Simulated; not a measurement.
**SnSe (model cell, started as zinc blende): phonons and vibrational spectra**

Aim: the vibrations of SnSe (model cell, started as zinc blende), their spectra, and whether the structure is stable.

Method: DFT PBEsol, scalar-relativistic, plane waves, PAW.

The structure was built from a prototype and need not be the compound's stable phase.

**1. The starting structure**

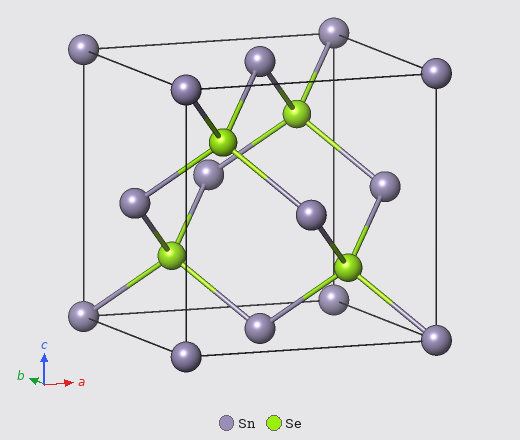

The cell as given, slightly off an axis (tin purple, selenium green). This picture shows the conventional cell, with its axes. Bonds to atoms that aren't drawn are left out. Some periodic images of atoms are drawn too.

Structure file:

```cif
data_structure
_symmetry_space_group_name_H-M 'F-43m'
_symmetry_Int_Tables_number 216
_cell_length_a 6.6862
_cell_length_b 6.6862
_cell_length_c 6.6862
_cell_angle_alpha 90.000
_cell_angle_beta 90.000
_cell_angle_gamma 90.000
_cell_volume 298.91
loop_
_atom_site_label
_atom_site_type_symbol
_atom_site_symmetry_multiplicity
_atom_site_Wyckoff_symbol
_atom_site_fract_x
_atom_site_fract_y
_atom_site_fract_z
_atom_site_occupancy
Sn1 Sn 4 a 0.00000 0.00000 0.00000 1
Se1 Se 4 d 0.25000 0.25000 0.75000 1
```

**2. Relaxation**

Harmonic phonons are second derivatives at a point where the forces vanish, and they are wanted at zero stress, so atoms and cell are relaxed first.

Input file input.yaml:

```yaml
crystal:
  lattice:
    - [0.0, 3.34309, 3.34309]
    - [3.34309, 0.0, 3.34309]
    - [3.34309, 3.34309, 0.0]
  atoms:
    - { symbol: Sn, position: [0.0, 0.0, 0.0] }
    - { symbol: Se, position: [0.25, 0.25, 0.25] }
kpoints:
  mp_grid: { grid: [10, 10, 10] }
hamiltonian:
  xc: pbesol
scf:
  occupations: { method: gaussian, width: 0.1 }
output:
  forces: true
  stress: true
  eigenvalues: true
relax:
  adjacent_minimum: "off"
  f_tol: 0.005
  max_steps: 80
  cell: { stress_tol: 0.05 }
```

The run is started by

```
$ dft run input.yaml --threads 4 --pin off --max-ram 7168MiB --backend cpu --events-out ev --progress --plain --runs-dir out
```

Numbers of over 12 decimals in the logs are rounded to 6 here.

The program printed:

```text
Engine: dft, aarch64-unknown-linux-gnu
Pseudopotentials: kind: paw
Pseudopotential: Sn, paw, valence charge 14, recommended cutoff 420 eV (normal), Sn.paw
Pseudopotential: Se, paw, valence charge 16, recommended cutoff 420 eV (normal), Se.paw
Functional definition: PBEsol
  exchange = pbesol_x
  correlation = pbesol_c
Crystal: 2 atoms, lattice volume = 74.726 Å³
Basis set: ecut = 420 eV, 1459 PW (Γ), exchange–correlation on 64×64×64 points (8 copies of the dense FFT grid, shifted against one another)
Bands: 19, of which v1, the nominal top of the filled ones, is band 15 counted from 1 (14 counted from 0)
Symmetry: 24 space group operations
Space group: F-43m (ITA 216), of the structure as read, at distance tolerance 4.2e-5 Å
k-points: 47 of 1000 (time reversal used)
Non-local potential: Sn, projectors of the file, l = 0: 2, l = 1: 2, l = 2: 2, l = 3: 2
Non-local potential: Se, projectors of the file, l = 0: 2, l = 1: 2, l = 2: 3, l = 3: 1
PAW form: soft (Blöchl's): semilocal exchange-correlation on the pseudo side does not see the compensation charge
PAW frozen core: Sn, regenerated for the run's functional, and the local potential with it (the file was generated under x = pbe(κ = 0.804, μ = 0.219515), c = pbe(β = 0.066725))
PAW frozen core: Se, regenerated for the run's functional, and the local potential with it (the file was generated under x = pbe(κ = 0.804, μ = 0.219515), c = pbe(β = 0.066725))
PAW one-centre angular grid: Sn, 590 points (default); XC on 64 Gauss nodes
PAW one-centre angular grid: Se, 590 points (default); XC on 64 Gauss nodes
Initial density: superposition of atomic densities (neutral atoms: chi_scale 0, normalization atom), corrected by the library's trained network
Initial wavefunctions: pseudopotential atomic-orbital guess
Functional: x = pbesol(κ = 0.804, μ = 0.123457), c = pbesol(β = 0.046)
SCF iter   1: F=—  HF=-11374.195767 eV  |F-HF|=—  |Δ(HF+E_count)|=         —  Δρ=1.44e-3  dr2=1.27e-3  ethr=1.77e-3  ⟨swp⟩=5.8  Hψ=4377  notcnv=0
preconditioner: auto → none  [insulator: Δε(μ)=0.143 eV  Ē_g=8.726 eV  σ=0.100 eV  W_gap=0.51  n_scr=14 (ndim 8)  ℏωp=13.6 eV  f_vac=0.186  D(μ)=0.34/eV (n_scr^D=0)  ε∞_Penn≈3.4]
SCF iter   2: F=—  HF=-11374.194419 eV  |F-HF|=—  |Δ(HF+E_count)|=   1.35e-3  Δρ=6.11e-4  dr2=1.97e-4  ethr=4.23e-6  ⟨swp⟩=2.1  Hψ=1978  notcnv=0
SCF iter   3: F=—  HF=-11374.194634 eV  |F-HF|=—  |Δ(HF+E_count)|=   2.15e-4  Δρ=2.48e-4  dr2=8.47e-5  ethr=6.58e-7  ⟨swp⟩=2.0  Hψ=1603  notcnv=0
SCF iter   4: F=—  HF=-11374.194649 eV  |F-HF|=—  |Δ(HF+E_count)|=   1.49e-5  Δρ=8.35e-5  dr2=7.24e-6  ethr=2.82e-7  ⟨swp⟩=2.0  Hψ=1130  notcnv=0
SCF iter   5: F=—  HF=-11374.194664 eV  |F-HF|=—  |Δ(HF+E_count)|=   1.53e-5  Δρ=4.28e-5  dr2=1.51e-6  ethr=2.41e-8  ⟨swp⟩=2.0  Hψ=1369  notcnv=0
SCF iter   6: F=-11374.194666 eV  HF=-11374.194666 eV  |F-HF|=9.07e-8  |Δ(HF+E_count)|=   1.57e-6  Δρ=5.85e-6  dr2=4.02e-8  ethr=3.33e-10  ⟨swp⟩=4.9  Hψ=4545  notcnv=0
SCF 1 converged in 6 iterations: F = -11374.194666 eV  dr2 = 4.02e-8
  greatest PAW one-centre occupation: 1.000 electrons in one spin orbital (limit 2), on the Se atom at site 1 (counted from 0), in its partial waves of l = 2
relax step   1: F+E_penalty+E_count = -11374.19466565 eV  Δ(F+E_penalty+E_count) = +0.000e0 eV  max|allowed force component| = 3.886e-16 eV/Å  Δτ_max = 0.0000 Å  P = -0.418 GPa  Ω = 74.726 Å³  (6 SCF iters, dr2 threshold 1.00e-7 eV, accepted)
Crystal: 2 atoms, lattice volume = 73.587 Å³
Initial density: handed on by an earlier stage of this run
Initial wavefunctions: those handed on with the density
iter 1 solved again at ethr=2.02e-6 eV; its pass at ethr=3.10e-3 eV (dr2=6.07e-4 eV) is discarded
SCF iter   1: F=—  HF=-11374.196189 eV  |F-HF|=—  |Δ(HF+E_count)|=         —  Δρ=5.05e-4  dr2=4.79e-4  ethr=2.02e-6  ⟨swp⟩=2.3  Hψ=5316  notcnv=0
preconditioner: auto → none  [metal: Δε(μ)=0.066 eV  Ē_g=8.782 eV  σ=0.100 eV  W_gap=0.35  n_scr=14 (ndim 8)  ℏωp=13.7 eV  f_vac=0.186  D(μ)=0.40/eV (n_scr^D=0)]
SCF iter   2: F=—  HF=-11374.196087 eV  |F-HF|=—  |Δ(HF+E_count)|=   1.03e-4  Δρ=3.11e-4  dr2=1.30e-4  ethr=1.60e-6  ⟨swp⟩=2.0  Hψ=1121  notcnv=0
SCF iter   3: F=—  HF=-11374.196049 eV  |F-HF|=—  |Δ(HF+E_count)|=   3.79e-5  Δρ=7.59e-5  dr2=5.35e-6  ethr=4.34e-7  ⟨swp⟩=2.0  Hψ=1109  notcnv=0
SCF iter   4: F=-11374.196048 eV  HF=-11374.196048 eV  |F-HF|=2.08e-8  |Δ(HF+E_count)|=   8.46e-7  Δρ=1.40e-5  dr2=1.59e-7  ethr=6.67e-10  ⟨swp⟩=5.0  Hψ=4428  notcnv=0
SCF 2 converged in 4 iterations: F = -11374.196048 eV  dr2 = 1.59e-7
relax step   2: F+E_penalty+E_count = -11374.19604820 eV  Δ(F+E_penalty+E_count) = -1.383e-3 eV  max|allowed force component| = 3.146e-16 eV/Å  Δτ_max = 0.0000 Å  P = +0.072 GPa  Ω = 73.587 Å³  energy of the carried Pulay correction = +1.302e-4 eV  (4 SCF iters, dr2 threshold 2.00e-7 eV, accepted)
Crystal: 2 atoms, lattice volume = 73.752 Å³
iter 1 solved again at ethr=4.84e-8 eV; its pass at ethr=3.10e-3 eV (dr2=1.45e-5 eV) is discarded
SCF iter   1: F=—  HF=-11374.196071 eV  |F-HF|=—  |Δ(HF+E_count)|=         —  Δρ=7.47e-5  dr2=1.05e-5  ethr=4.84e-8  ⟨swp⟩=2.4  Hψ=5053  notcnv=0
preconditioner: auto → none  [metal: Δε(μ)=0.048 eV  Ē_g=8.779 eV  σ=0.100 eV  W_gap=0.26  n_scr=14 (ndim 8)  ℏωp=13.7 eV  f_vac=0.186  D(μ)=0.37/eV (n_scr^D=0)]
SCF iter   2: F=—  HF=-11374.196066 eV  |F-HF|=—  |Δ(HF+E_count)|=   4.98e-6  Δρ=4.56e-5  dr2=2.89e-6  ethr=3.49e-8  ⟨swp⟩=2.0  Hψ=1126  notcnv=0
SCF iter   3: F=—  HF=-11374.196065 eV  |F-HF|=—  |Δ(HF+E_count)|=   8.53e-7  Δρ=8.00e-6  dr2=5.47e-8  ethr=9.65e-9  ⟨swp⟩=2.0  Hψ=1112  notcnv=0
SCF iter   4: F=-11374.196065 eV  HF=-11374.196065 eV  |F-HF|=5.29e-10  |Δ(HF+E_count)|=   2.17e-8  Δρ=1.42e-6  dr2=1.22e-9  ethr=4.30e-11  ⟨swp⟩=5.9  Hψ=3597  notcnv=0
SCF 3 converged in 4 iterations: F = -11374.196065 eV  dr2 = 1.22e-9
relax step   3: F+E_penalty+E_count = -11374.19606543 eV  Δ(F+E_penalty+E_count) = -1.723e-5 eV  max|allowed force component| = 4.996e-16 eV/Å  Δτ_max = 0.0000 Å  P = -0.001 GPa  Ω = 73.752 Å³  energy of the carried Pulay correction = +1.113e-4 eV  (4 SCF iters, dr2 threshold 1.29e-8 eV, accepted)
Initial wavefunctions: pseudopotential atomic-orbital guess (no wavefunctions were taken with the density)
iter 1 solved again at ethr=1.83e-7 eV; its pass at ethr=3.10e-3 eV (dr2=5.50e-5 eV) is discarded
SCF iter   1: F=—  HF=-11374.195960 eV  |F-HF|=—  |Δ(HF+E_count)|=         —  Δρ=8.95e-6  dr2=9.68e-9  ethr=1.83e-7  ⟨swp⟩=3.0  Hψ=6465  notcnv=0
eigensolver tolerance schedule: the retry pair's looser diagonalisation over-reported the residual by 5684.47 of it (diagonalisation noise at 0.51 of the residual, at the tolerance the schedule requests for it); recorded, not acted on — ethr = c·dr2/N_el stays at c = 1.0e-1
preconditioner: auto → none  [metal: Δε(μ)=0.050 eV  Ē_g=8.778 eV  σ=0.100 eV  W_gap=0.27  n_scr=14 (ndim 8)  ℏωp=13.7 eV  f_vac=0.186  D(μ)=0.38/eV (n_scr^D=0)]
SCF iter   2: F=—  HF=-11374.195960 eV  |F-HF|=—  |Δ(HF+E_count)|=   3.74e-7  Δρ=4.33e-6  dr2=3.04e-9  ethr=3.23e-11  ⟨swp⟩=3.0  Hψ=1756  notcnv=0
SCF iter   3: F=—  HF=-11374.195960 eV  |F-HF|=—  |Δ(HF+E_count)|=   5.04e-9  Δρ=1.05e-6  dr2=6.01e-10  ethr=1.01e-11  ⟨swp⟩=2.8  Hψ=1415  notcnv=0
SCF iter   4: F=—  HF=-11374.195960 eV  |F-HF|=—  |Δ(HF+E_count)|=  1.93e-10  Δρ=4.65e-7  dr2=1.98e-10  ethr=2.00e-12  ⟨swp⟩=2.0  Hψ=1365  notcnv=0
SCF iter   5: F=-11374.195960 eV  HF=-11374.195960 eV  |F-HF|=9.09e-12  |Δ(HF+E_count)|=  2.18e-11  Δρ=1.61e-7  dr2=8.30e-12  ethr=1.00e-12  ⟨swp⟩=5.2  Hψ=4289  notcnv=0
SCF 4 converged in 5 iterations: F = -11374.195960 eV  dr2 = 8.30e-12
relax step   4: F+E_penalty+E_count = -11374.19595970 eV  Δ(F+E_penalty+E_count) = +1.057e-4 eV  max|allowed force component| = 4.071e-16 eV/Å  Δτ_max = 0.0000 Å  P = -0.001 GPa  Ω = 73.752 Å³  stress off target by 1.14e-3 GPa  SCF on the basis re-selected at this cell (its energy is not comparable with the rows above)  (5 SCF iters)
basis re-selected at this cell: Δ(F+E_penalty+E_count) = +1.057e-4 eV, ΔP = +0.000 GPa vs the last step (what re-selecting the basis moved, of the pressure what is left beyond the Pulay correction that the steps carried, after the strain that the cell walked since its last selection, with what the two solves' SCF thresholds leave and, on support functions, any second-order correction that the steps lacked; it is no m [...]
SCF converged after 5 iterations
Free energy (F): -11374.195960 eV
Harris-Foulkes:  -11374.195960 eV  (|F-HF|=9.09e-12)
Internal energy: -11374.194078 eV  (E = F + TS)
E sigma→0 (E₀):  -11374.195019 eV
Entropy (-TS):   -0.001882 eV (-0.941 meV/atom)
Fermi energy:    5.709144 eV
--- Per-component energies (eV) ---
  E_band       = -578.524150
  E_kinetic    = 303.142779
  E_local      = -4093.886916  (includes V_loc(G=0)·N_el)
  E_nonlocal   = -623.904698
  E_hartree    = 2080.246773
  E_xc         = -482.654004
  E_vxc        = -194.530568  (∫ρ·V_xc dr)
  E_paw        = -5928.523405  (= ΣΔE_a)
  E_vpaw       = -129.837671  (= ΣTr[D̂ρ^β])
  E_aug_tail   = -0.000578  (compensation charges beyond the density's cutoff)
  E_ewald      = -2629.907320
  E_core_change = 1.293290  (= ΣΔE_core)
  E_smearing   = -0.001882  (= −TS)
  E_closure    = 0.000000  (closes the sum)
  Σ components = -11374.195960   (vs F -11374.195960, Δ=0.00e0)
--- Forces (eV/Å), atoms counted from 1 ---
  atom   1  Sn    -0.00000000     0.00000000     0.00000000
  atom   2  Se     0.00000000     0.00000000    -0.00000000
  max |Σ_I F_I| component: 2.22e-16 eV/Å
--- Stress (GPa, compression-positive) ---
       -0.001138      -0.000000      -0.000000
       -0.000000      -0.001138      -0.000000
       -0.000000      -0.000000      -0.001138
  P = ⅓ Tr σ = -0.0011 GPa (-0.011 kbar)
--- Band table (eV; the first three rows and the last of 47) ---
  k-point 0: bands = [... 11 lower, 0.4225, 3.3225, 3.3225, 3.3225, 7.1473, 7.1473, 7.1473, 10.3864]
  k-point 1: bands = [... 11 lower, 0.1648, 3.2589, 3.2589, 3.4483, 7.1210, 7.2578, 7.2578, 10.8091]
  k-point 2: bands = [... 11 lower, -0.4063, 3.1076, 3.1076, 3.5983, 7.3168, 7.5128, 7.5128, 11.6064]
  k-point 46: bands = [... 11 lower, -1.8499, 1.7651, 1.8466, 5.7167, 6.8933, 8.2638, 9.6678, 11.0740]
--- Relaxed structure (3 steps of the walk, 3 accepted, 1 SCFs on fresh bases) ---
  F+E_penalty+E_count = -11374.19595970 eV   max|allowed force component| = 4.071e-16 eV/Å   (the final SCF, on the basis selected at the relaxed cell)
  cell:  # Å, volume = 73.7520 Å³
    - [0, 3.328495, 3.328495]
    - [3.328495, 0, 3.328495]
    - [3.328495, 3.328495, 0]
  atoms:
    - { symbol: Sn, position: [0, 0, 0] }
    - { symbol: Se, position: [0.250000, 0.250000, 0.250000] }
```

Elapsed: 6.4 s, on 4 threads of Arm Neoverse V2, shared host; peak memory 0.44 GiB.

Step by step:

```
step  energy less that of the first step (eV)  largest force component (eV/Å)  pressure (GPa)  volume (Å³)
   1                                   0.0000                          0.0000           -0.42        74.73
   2                                  -0.0014                          0.0000            0.07        73.59
   3                                  -0.0014                          0.0000            0.00        73.75
  4*                                  -0.0013                          0.0000            0.00        73.75
```

Relaxation steps marked * repeat the geometry before them on a plane-wave basis chosen anew for their cell, so energy and pressure can jump there.

Forces are held to the 24 operations that the run works with; a distortion that breaks them can't arise in this run.

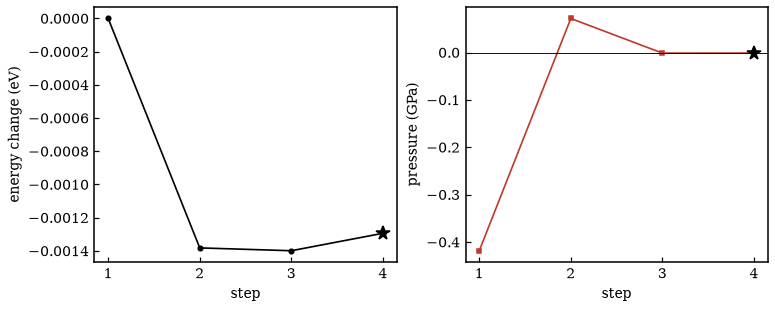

Energy and pressure along the relaxation. Stars mark steps on a basis chosen anew.

```
conventional cell, symmetrised  before  after  change
                         a (Å)   6.686  6.657  -0.4 %
                         b (Å)   6.686  6.657  -0.4 %
                         c (Å)   6.686  6.657  -0.4 %
              volume (Å³/atom)   37.36  36.88  -1.3 %
```

Final coordinates:

```xyz
2
Lattice="0.0000 3.3285 3.3285 3.3285 0.0000 3.3285 3.3285 3.3285 0.0000" Properties=species:S:1:pos:R:3 pbc="T T T"
Sn    0.0000    0.0000    0.0000
Se    1.6642    1.6642    1.6642
```

Numbers from this step:

```yaml
pressure: -0.001138 GPa
volume_per_atom: 36.88 Å³
gap_on_the_k_mesh: 0 eV
```

In this step the volume went from 37.36 to 36.88 Å³/atom.

**3. Tight relaxation**

Phonons need a cell at rest on their own settings, so the relaxation is repeated with tight tolerances on forces and stress on the k mesh and occupations of the first response run.

Input file input.yaml:

```yaml
crystal:
  lattice:
    - [0.0, 3.3284953878, 3.3284953878]
    - [3.3284953878, 0.0, 3.3284953878]
    - [3.3284953878, 3.3284953878, 0.0]
  atoms:
    - { symbol: Sn, position: [0.0, 0.0, 0.0] }
    - { symbol: Se, position: [0.25, 0.25, 0.25] }
kpoints:
  mp_grid: { grid: [12, 12, 12] }
hamiltonian:
  xc: pbesol
scf:
  occupations: { method: methfessel_paxton, width: 0.15 }
output:
  forces: true
  stress: true
  eigenvalues: true
  write_density: true
  write_potential: true
  elf: true
  volumetric_format: npy
relax:
  adjacent_minimum: "off"
  f_tol: 0.001
  max_steps: 60
  cell: { stress_tol: 0.01 }
```

The program printed:

```text
[...]
Crystal: 2 atoms, lattice volume = 73.752 Å³
Basis set: ecut = 420 eV, 1459 PW (Γ), exchange–correlation on 64×64×64 points (8 copies of the dense FFT grid, shifted against one another)
Bands: 19, of which v1, the nominal top of the filled ones, is band 15 counted from 1 (14 counted from 0)
Symmetry: 24 space group operations
[...]
k-points: 72 of 1728 (time reversal used)
[...]
k-point 71: bands = [... 11 lower, -1.8531, 1.7343, 1.8234, 5.7821, 7.3005, 7.7895, 9.5890, 11.0551]
--- Relaxed structure (2 steps of the walk, 2 accepted, 1 SCFs on fresh bases) ---
[...]
cell:  # Å, volume = 73.8276 Å³
    - [0, 3.329632, 3.329632]
    - [3.329632, 0, 3.329632]
    - [3.329632, 3.329632, 0]
  atoms:
    - { symbol: Sn, position: [0, 0, 0] }
    - { symbol: Se, position: [0.25, 0.25, 0.25] }
[key lines of the parts left out:]
SCF converged after 6 iterations
Free energy (F): -11374.194459 eV
Fermi energy:    5.683654 eV
P = ⅓ Tr σ = -0.0049 GPa (-0.049 kbar)
```

Wall time 7.7 s (4 threads); peak memory 0.47 GiB.

Little changed from the start: no atom moved by 0.005 Å and no cell edge by 0.1 %.

Numbers from this step:

```
pressure        : -0.004905 GPa
volume per atom : 36.91 Å³
```

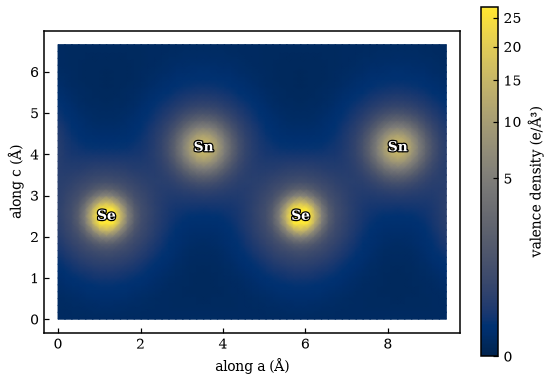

Valence density in the ac plane of a cell with a along [110], b along [-110] and c along [001] of the cube at fractional y = 0.000, with atoms of Sn and Se within 0.2 Å of it. It is the smooth field of the valence electrons, not physical close to the nuclei. The map starts off the cell's origin, so that atoms lie inside it. The colour scale is stretched toward low values.

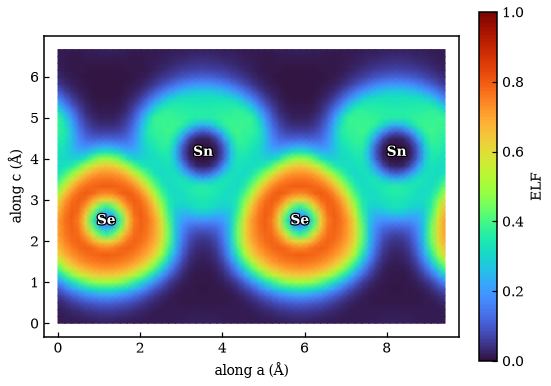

ELF in the ac plane of a cell with a along [110], b along [-110] and c along [001] of the cube at fractional y = 0.000, with atoms of Sn and Se within 0.2 Å of it. It is the smooth field of the valence electrons, not physical close to the nuclei. The map starts off the cell's origin, so that atoms lie inside it.

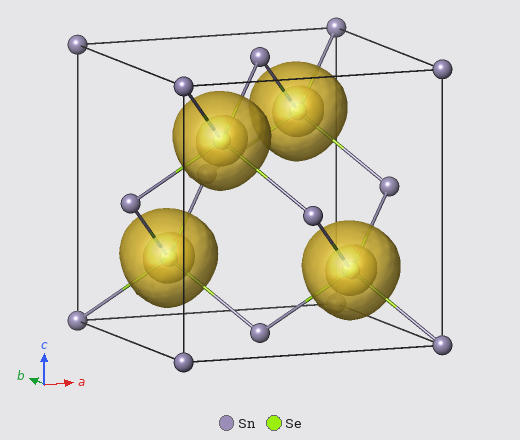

Surface of ELF = 0.71. Bonds to atoms that aren't drawn are left out.

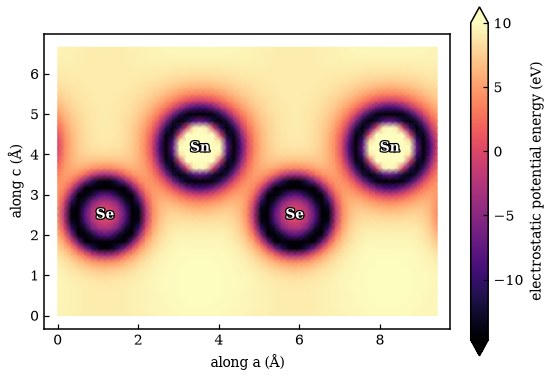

Electrostatic potential energy in the ac plane of a cell with a along [110], b along [-110] and c along [001] of the cube at fractional y = 0.000, with atoms of Sn and Se within 0.2 Å of it. With pseudopotentials it is smooth inside the atoms' cores, unlike the true potential. The map starts off the cell's origin, so that atoms lie inside it.

The forces vanish by symmetry and the pressure is -0.005 GPa, within the tolerances set. The cell now holds 36.91 Å³/atom.

(Continued in part 2 of 2.)

[Logs are printed without paths, hosts, clocks, repeated set-up lines and the standing remarks that a program may print on its own settings, such as how far it seeks lower states.]

[Hosts, paths, dates, database ids (printed as entryN), source tags and the programs' standing remarks are cut or masked in the printed files.]
